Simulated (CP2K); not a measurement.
# SnSiH4OF (SMILES [F][SnH][O][SiH3]) at UPBE/DZVP-MOLOPT-SR-GTH (core potential)

What is the vertical doublet–quartet gap of SnSiH4OF at UPBE/DZVP-MOLOPT-SR-GTH (core potential)? 

The results are computed with CP2K 2026.2.

2 further runs of the same task are left out: 2 set aside as unsound or not needed.

## 1. Starting point

SnSiH4OF has 8 atoms, charge 0, and is taken as a doublet. SMILES: `[F][SnH][O][SiH3]`. The shape is that of a PBE0-D4/def2-TZVP optimisation. This is one conformer, not always the lowest.

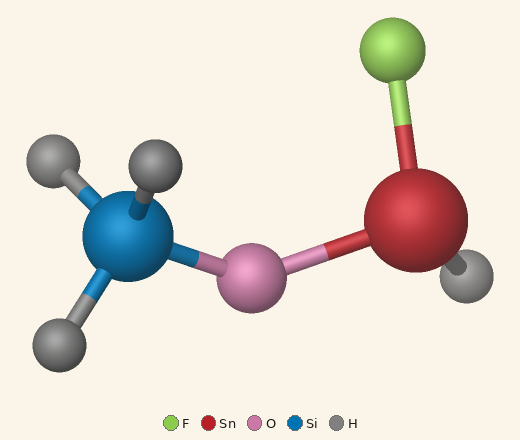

Viewed from a chosen angle; fluorine green, tin red, oxygen pink, silicon blue, hydrogen grey.

## 2. A single-point energy at UPBE/DZVP-MOLOPT-SR-GTH (core potential)

gas.inp reads:

```
&GLOBAL
   PROJECT gas
   RUN_TYPE ENERGY
   PRINT_LEVEL MEDIUM
&END

&FORCE_EVAL
   METHOD QUICKSTEP
   &DFT
      BASIS_SET_FILE_NAME BASIS_MOLOPT
      POTENTIAL_FILE_NAME GTH_POTENTIALS
      MULTIPLICITY 2
      UKS T
      &QS
         METHOD GPW
         EPS_DEFAULT 1.0E-10
      &END
      &MGRID
         CUTOFF 400
         REL_CUTOFF 50
         NGRIDS 4
      &END
      &POISSON
         PERIODIC NONE
         POISSON_SOLVER MULTIPOLE
      &END
      &SCF
         SCF_GUESS ATOMIC
         EPS_SCF 1.0E-06
         MAX_SCF 40
         &OT
            MINIMIZER DIIS
            PRECONDITIONER FULL_ALL
         &END
         &OUTER_SCF
            EPS_SCF 1.0E-06
            MAX_SCF 5
         &END
      &END
      &XC
         &XC_FUNCTIONAL PBE
         &END
      &END
      &PRINT
         &MOMENTS
            PERIODIC F
            REFERENCE COM
            MAX_MOMENT 1
         &END
         &MO_CUBES
            NLUMO 3
            NHOMO -1
            WRITE_CUBE F
         &END
         &HIRSHFELD OFF
         &END
      &END
   &END
   &SUBSYS
      &CELL
         ABC 10.3 11.2 10.4
         PERIODIC NONE
      &END
      &COORD
         F     -1.607300     1.731700     1.020300
         Sn    -0.420700     1.874500    -0.493500
         O      0.210000     0.039300    -0.694400
         Si     0.713800    -1.182700     0.276900
         H     -1.435700     2.176300    -1.877100
         H      1.729100    -1.982100    -0.456700
         H     -0.427200    -2.061300     0.643600
         H      1.330300    -0.652900     1.525000
      &END
      &TOPOLOGY
         &CENTER_COORDINATES
         &END
      &END
      &KIND F
         BASIS_SET DZVP-MOLOPT-SR-GTH-q7
         POTENTIAL GTH-PBE-q7
      &END
      &KIND Sn
         BASIS_SET DZVP-MOLOPT-SR-GTH-q4
         POTENTIAL GTH-PBE-q4
      &END
      &KIND O
         BASIS_SET DZVP-MOLOPT-SR-GTH-q6
         POTENTIAL GTH-PBE-q6
      &END
      &KIND Si
         BASIS_SET DZVP-MOLOPT-SR-GTH-q4
         POTENTIAL GTH-PBE-q4
      &END
      &KIND H
         BASIS_SET DZVP-MOLOPT-SR-GTH-q1
         POTENTIAL GTH-PBE-q1
      &END
   &END
&END
```

On the command line:

```console
OMP_NUM_THREADS=1 cp2k.psmp gas.inp > gas.out
```

The log of the run:

```text
CP2K| version string:                                       CP2K version 2026.2
[...]
 GLOBAL| Method name                                                        CP2K
[...]
 GLOBAL| Run type                                                         ENERGY
[...]
 DFT| Spin unrestricted (spin-polarized) Kohn-Sham calculation               UKS
 DFT| Multiplicity                                                             2
[...]
 DFT| Charge                                                                   0
[...]
 FUNCTIONAL| PBE:
 QS| Method:                                                                 GPW
[...]
 QS| Density cutoff [a.u.]:                                                200.0
[...]
 QS| Relative density cutoff [a.u.]:                                        25.0
[...]
                             - Atoms:                                          8
[...]
                             - Spherical basis functions:                     72
[...]
 Number of electrons:                                                         13
[...]
     1 OT DIIS     0.15E+00    2.0     0.11132958       -47.6942729578 -4.77E+01
[...]
    35 OT DIIS     0.15E+00    2.2     0.00000085       -50.0202475704 -1.54E-09
  *** SCF run converged in    35 steps ***
[...]
  Overlap energy of the core charge distribution:               0.00000053058912
  Self energy of the core charge distribution:               -129.19888619453744
  Core Hamiltonian energy:                                     35.84406200050095
  Hartree energy:                                              55.16288456075017
  Exchange-correlation energy:                                -11.82830846765714
  Total energy:                                               -50.02024757035434
[...]
                     Mulliken Population Analysis
 #  Atom  Element  Kind  Atomic population (alpha,beta) Net charge  Spin moment
       1     F        1         3.781063     3.730264    -0.511327     0.050800
       2     Sn       2         1.910319     1.240413     0.849268     0.669906
       3     O        3         3.373057     3.282710    -0.655767     0.090346
       4     Si       4         1.968026     1.965753     0.066221     0.002273
       5     H        5         0.545299     0.364469     0.090232     0.180830
       6     H        5         0.472650     0.472637     0.054713     0.000014
       7     H        5         0.473684     0.469972     0.056344     0.003712
       8     H        5         0.475902     0.473783     0.050315     0.002119
 # Total charge and spin       13.000000    12.000000    -0.000000     1.000000
[...]
  Dipole moment [Debye]
    X=  0.1100902E+01 Y=  0.1580053E+01 Z= -0.1686880E+01  Total=      2.5601012
[...]
 HOMO - LUMO gap [eV] :    2.484192
 ENERGY| Total FORCE_EVAL ( QS ) energy [hartree]            -50.020247570354336
[...]
```

Run time: 80 s. Hardware: 1 thread of Arm Neoverse V2, shared host; peak memory 1.1 GiB.

## 3. The quartet at the same level

molecule.xyz reads:

```xyz
8

F     -1.607300     1.731700     1.020300
Sn    -0.420700     1.874500    -0.493500
O      0.210000     0.039300    -0.694400
Si     0.713800    -1.182700     0.276900
H     -1.435700     2.176300    -1.877100
H      1.729100    -1.982100    -0.456700
H     -0.427200    -2.061300     0.643600
H      1.330300    -0.652900     1.525000
```

run.inp reads:

```
&GLOBAL
   PROJECT_NAME run
   RUN_TYPE ENERGY
   PRINT_LEVEL MEDIUM
&END GLOBAL

&FORCE_EVAL
   METHOD Quickstep
   &DFT
      BASIS_SET_FILE_NAME BASIS_MOLOPT
      POTENTIAL_FILE_NAME GTH_POTENTIALS
      MULTIPLICITY 4
      UKS T
      &QS
         METHOD GPW
         EPS_DEFAULT 1.0E-10
      &END QS
      # real-space grids
      &MGRID
         CUTOFF 400
         REL_CUTOFF 50
         NGRIDS 4
      &END MGRID
      # isolated system
      &POISSON
         PERIODIC NONE
         POISSON_SOLVER MULTIPOLE
      &END POISSON
      # SCF settings
      &SCF
         SCF_GUESS ATOMIC
         EPS_SCF 1.0E-06
         MAX_SCF 40
         &OT
            MINIMIZER DIIS
            PRECONDITIONER FULL_ALL
         &END OT
         &OUTER_SCF
            EPS_SCF 1.0E-06
            MAX_SCF 5
         &END OUTER_SCF
      &END SCF
      # exchange and correlation
      &XC
         &XC_FUNCTIONAL PBE
         &END XC_FUNCTIONAL
      &END XC
      &PRINT
         &MOMENTS
            PERIODIC F
            REFERENCE COM
            MAX_MOMENT 1
         &END MOMENTS
         &MO_CUBES
            NLUMO 5
            NHOMO -1
            WRITE_CUBE F
         &END MO_CUBES
         &HIRSHFELD OFF
         &END HIRSHFELD
      &END PRINT
   &END DFT
   # atoms, cell and kinds
   &SUBSYS
      # box in angstrom
      &CELL
         ABC 10.3 11.2 10.4
         PERIODIC NONE
      &END CELL
      &TOPOLOGY
         COORD_FILE_NAME molecule.xyz
         COORD_FILE_FORMAT XYZ
         &CENTER_COORDINATES
         &END CENTER_COORDINATES
      &END TOPOLOGY
      &KIND F
         BASIS_SET DZVP-MOLOPT-SR-GTH-q7
         POTENTIAL GTH-PBE-q7
      &END KIND
      &KIND Sn
         BASIS_SET DZVP-MOLOPT-SR-GTH-q4
         POTENTIAL GTH-PBE-q4
      &END KIND
      &KIND O
         BASIS_SET DZVP-MOLOPT-SR-GTH-q6
         POTENTIAL GTH-PBE-q6
      &END KIND
      &KIND Si
         BASIS_SET DZVP-MOLOPT-SR-GTH-q4
         POTENTIAL GTH-PBE-q4
      &END KIND
      &KIND H
         BASIS_SET DZVP-MOLOPT-SR-GTH-q1
         POTENTIAL GTH-PBE-q1
      &END KIND
   &END SUBSYS
&END FORCE_EVAL
```

On the command line:

```console
OMP_NUM_THREADS=1 cp2k.psmp -i run.inp > run.out 2>&1
```

The log of the run, shortened:

```text
CP2K| version string:                                       CP2K version 2026.2
[...]
 GLOBAL| Method name                                                        CP2K
[...]
 GLOBAL| Run type                                                         ENERGY
[...]
 DFT| Spin unrestricted (spin-polarized) Kohn-Sham calculation               UKS
 DFT| Multiplicity                                                             4
[...]
 DFT| Charge                                                                   0
[...]
 FUNCTIONAL| PBE:
 QS| Method:                                                                 GPW
[...]
 QS| Density cutoff [a.u.]:                                                200.0
[...]
 QS| Relative density cutoff [a.u.]:                                        25.0
[...]
                             - Atoms:                                          8
[...]
                             - Spherical basis functions:                     72
[...]
 Number of electrons:                                                         14
[...]
     1 OT DIIS     0.15E+00    2.0     0.12048968       -47.6596327677 -4.77E+01
[...]
    17 OT DIIS     0.15E+00    2.2     0.00000095       -49.8008383964 -1.10E-09
  *** SCF run converged in    17 steps ***
[...]
  Overlap energy of the core charge distribution:               0.00000053058912
  Self energy of the core charge distribution:               -129.19888619453744
  Core Hamiltonian energy:                                     35.86059168018074
  Hartree energy:                                              55.27646608972412
  Exchange-correlation energy:                                -11.73901050237449
  Total energy:                                               -49.80083839641796
[...]
                     Mulliken Population Analysis
 #  Atom  Element  Kind  Atomic population (alpha,beta) Net charge  Spin moment
       1     F        1         3.793710     3.687876    -0.481587     0.105834
       2     Sn       2         2.412355     1.104179     0.483465     1.308176
       3     O        3         3.389211     2.913156    -0.302367     0.476055
       4     Si       4         2.308492     1.727707    -0.036199     0.580785
[...]
  Dipole moment [Debye]
    X=  0.1579738E+01 Y= -0.1394873E+01 Z= -0.1272374E+01  Total=      2.4617424
[...]
 HOMO - LUMO gap [eV] :    0.171304
 ENERGY| Total FORCE_EVAL ( QS ) energy [hartree]            -49.800838396417959
[...]
```

It took 2.2 min on 1 thread of Arm Neoverse V2, shared host; peak memory 1.1 GiB.

## 4. Summary of results

Level: UPBE/DZVP-MOLOPT-SR-GTH (core potential).

| quantity | value |
| --- | --- |
| doublet: total energy | -50.02025 Eh |
| doublet: dipole moment | 2.56 D |
| doublet: HOMO energy (highest over α and β) | -6.05 eV |
| doublet: LUMO energy (lowest over α and β) | -4.70 eV |
| doublet: ⟨S²⟩ | 0.753 |
| quartet: total energy | -49.80084 Eh |
| quartet: dipole moment | 2.46 D |
| quartet: HOMO energy (highest over α and β) | -1.97 eV |
| quartet: ⟨S²⟩ | 3.756 |
| vertical energy of the quartet above the doublet | 5.970 eV |

At this shape the quartet lies 5.97 eV (576 kJ/mol) above the doublet.
